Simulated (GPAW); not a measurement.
# Run report: AlNH2Cl2, geometry relaxation

System: AlNH2Cl2 (AlCl2(NH2)), SMILES [NH2][Al]([Cl])[Cl].
Method: PBE/plane waves, RKS, dispersion D3(0), scalar-relativistic datasets (GPAW 26.7.0).

The geometry comes from this level: GFN2-xTB.

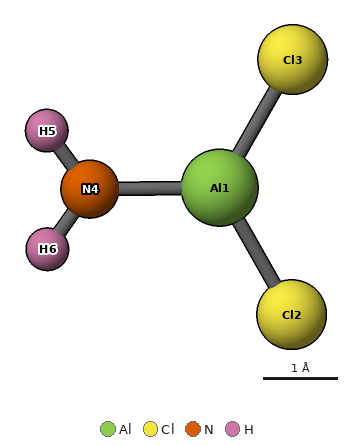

The structure as given in the input (ball-and-stick view, seen at a tilt; atoms are numbered from 1 in the order of the input). Sticks mark near contacts. Bond lengths as drawn: Al–Cl 2.03 Å, Al–N 1.78 Å and H–N 1.01 Å.

**The input (run_relax.py)**
```python
from ase.calculators.mixing import SumCalculator
from ase.io import read, write
from ase.optimize import GPMin
from dftd3.ase import DFTD3
from gpaw import GPAW, PW

atoms = read('run.xyz')
atoms.set_cell([14.0, 14.0, 14.0])
atoms.center()

calculator = GPAW(mode=PW(400), maxiter=100, xc='PBE', txt='run.txt')
atoms.calc = SumCalculator([DFTD3(method='PBE', damping='d3zero'), calculator])

opt = GPMin(atoms, trajectory='run.traj')
converged = opt.run(fmax=0.02, steps=60)
print('Converged:', converged)
print(f'Final energy = {atoms.get_potential_energy():.5f} eV')
print(f'r(H4-N3): {atoms.get_distance(4, 3):.4f} Ang')
print(f'r(H5-N3)                {atoms.get_distance(5, 3):.4f} Ang')
write('relaxed.xyz', atoms)
```

**File run.xyz**
```
6

Al     0.371300     0.654110     0.005550
Cl     2.377220     0.641560     0.301140
Cl    -0.647950     2.385000    -0.268820
N     -0.509120    -0.887100    -0.010840
H     -1.504150    -0.997760    -0.142990
H     -0.087300    -1.795820     0.115960
```

Hardware: 1 thread of Arm Neoverse V2, 24 GiB of memory available, shared host.

Run as:
```bash
python3 -u run_relax.py | tee run_relax.out
```

**Log**
```
Step     Time          Energy          fmax
GPMin:    0 00:00:00      -25.276661        1.402957
GPMin:    1 00:00:48      -25.301619        1.373380
GPMin:    2 00:01:22      -25.382317        0.349712
GPMin:    3 00:01:32      -25.383380        0.103072
GPMin:    4 00:01:41      -25.383538        0.036252
GPMin:    5 00:02:19      -25.383799        0.018801
Converged: True
Final energy = -25.38380 eV
r(H4-N3): 1.0287 Ang
r(H5-N3)                1.0288 Ang
```

**Trajectory as extended XYZ (Å, eV, eV/Å), 6 frames, from step=0 to step=5**
```
6
Properties=species:S:1:pos:R:3:forces:R:3 step=0 energy=-25.27666
Al    6.9348    7.3595    6.9894   -0.7015  -1.2149  -0.0117
Cl    8.9407    7.3470    7.2850    1.3259   0.0038   0.1926
Cl    5.9155    9.0904    6.7150   -0.6660   1.1538  -0.1814
N     6.0543    5.8183    6.9730    0.4274   0.7672   0.0366
H     5.0593    5.7077    6.8408   -0.8576   0.0218  -0.1224
H     6.4762    4.9096    7.0998    0.4501  -0.7354   0.1177
6
Properties=species:S:1:pos:R:3:forces:R:3 step=1 energy=-25.30162
Al    6.9154    7.3269    6.9891    0.5904   1.0244   0.0162
Cl    9.0497    7.3462    7.3008   -0.8455  -0.0046  -0.1255
Cl    5.8597    9.1849    6.7000    0.4166  -0.7339   0.1137
N     6.0472    5.8044    6.9767   -0.7579  -1.1453  -0.0018
H     5.0063    5.7063    6.8336    1.0524   0.0410   0.1503
H     6.5002    4.8632    7.1067   -0.4741   0.8247  -0.1250
6
Properties=species:S:1:pos:R:3:forces:R:3 step=2 energy=-25.38232
Al    6.9255    7.3440    6.9894   -0.0589  -0.0902   0.0025
Cl    9.0030    7.3465    7.2940   -0.0434   0.0077  -0.0087
Cl    5.8835    9.1445    6.7064    0.0273  -0.0302   0.0057
N     6.0442    5.8043    6.9759    0.2843   0.1959   0.0556
H     5.0353    5.7067    6.8376   -0.2280  -0.0287  -0.0298
H     6.4874    4.8861    7.1031   -0.0016  -0.0497   0.0035
6
Properties=species:S:1:pos:R:3:forces:R:3 step=3 energy=-25.38338
Al    6.9242    7.3420    6.9895    0.0165   0.0296   0.0045
Cl    9.0002    7.3467    7.2935   -0.0145   0.0067  -0.0043
Cl    5.8850    9.1423    6.7067    0.0109  -0.0082   0.0019
N     6.0484    5.8071    6.9770   -0.0882   0.0523   0.0105
H     5.0340    5.7067    6.8375    0.0140   0.0115   0.0026
H     6.4865    4.8875    7.1029    0.0385  -0.0894   0.0121
6
Properties=species:S:1:pos:R:3:forces:R:3 step=4 energy=-25.38354
Al    6.9245    7.3426    6.9896    0.0013   0.0048   0.0042
Cl    8.9998    7.3469    7.2934   -0.0008   0.0069  -0.0024
Cl    5.8853    9.1421    6.7068    0.0039   0.0034  -0.0001
N     6.0474    5.8078    6.9776   -0.0005  -0.0240   0.0272
H     5.0338    5.7069    6.8375   -0.0162   0.0085  -0.0014
H     6.4869    4.8861    7.1031   -0.0068   0.0042  -0.0006
6
Properties=species:S:1:pos:R:3:forces:R:3 step=5 energy=-25.38380
Al    6.9232    7.3415    6.9912   -0.0031  -0.0032   0.0035
Cl    8.9985    7.3493    7.2923    0.0056   0.0028   0.0007
Cl    5.8871    9.1425    6.7069   -0.0026   0.0030   0.0008
N     6.0445    5.8068    6.9877   -0.0088   0.0040   0.0071
H     5.0315    5.7094    6.8375    0.0073  -0.0059   0.0047
H     6.4850    4.8843    7.1032   -0.0185   0.0034  -0.0003
```

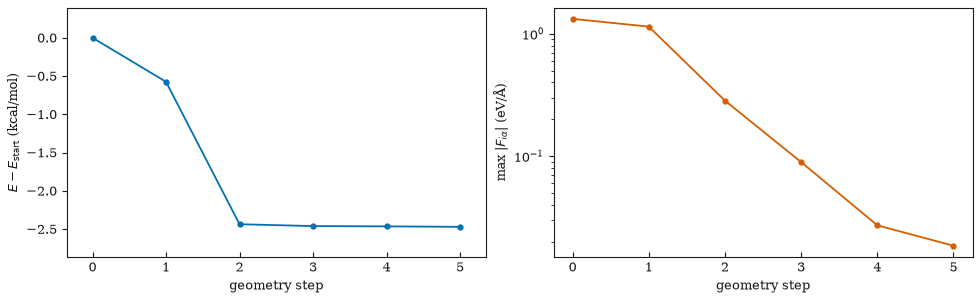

Progress of the relaxation, step by step (steps are counted from 0).

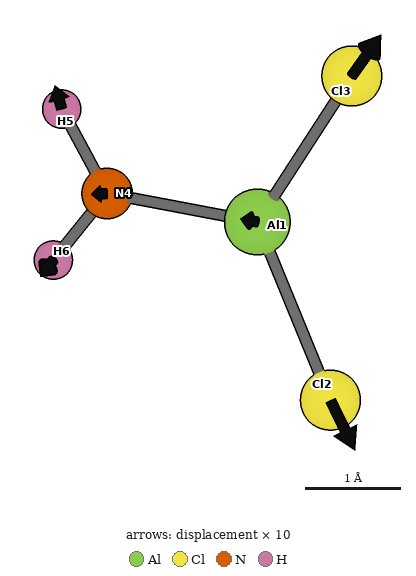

The starting structure with the displacements as black arrows, magnified 10 times (ball-and-stick view, seen at a tilt). The two geometries are laid on each other by the best rigid fit. The energy falls by 2.47 kcal/mol in 5 geometry steps. The largest force component goes from 1.3 to 0.018 eV/Å. The largest moves after the best rigid fit, 0.060 Å, are those of Cl2 and Cl3. By element the largest moves are Cl 0.060 Å, H 0.028 Å, Al 0.021 Å, N 0.018 Å. Among the contacts that change: Al1–Cl2 2.028 → 2.097 Å, N4–H5 1.010 → 1.029 Å, Al1–N4 1.775 → 1.769 Å. (Atoms are counted from 1 in the order of the input.)

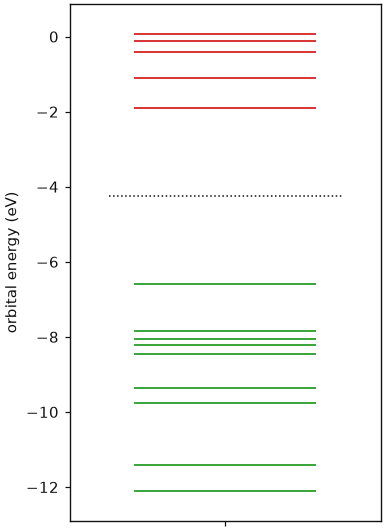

Orbital energies near the frontier; the dotted line parts filled from empty levels, and levels within 0.02 eV of each other stand side by side. Highest filled −6.59 eV, lowest empty −1.89 eV, 4.70 eV apart.

**Key numbers**

| quantity | value |
| --- | --- |
| outcome | converged |
| energy relative to the program's reference atoms | −25.3838 eV |
| dispersion energy | −0.001666 hartree |
| largest force | 0.019 eV/Å |
| HOMO | −6.59 eV |
| LUMO | −1.89 eV |
| dipole moment | 2.25 D |
| wall time | 2.6 min |
| peak memory | 0.76 GiB |
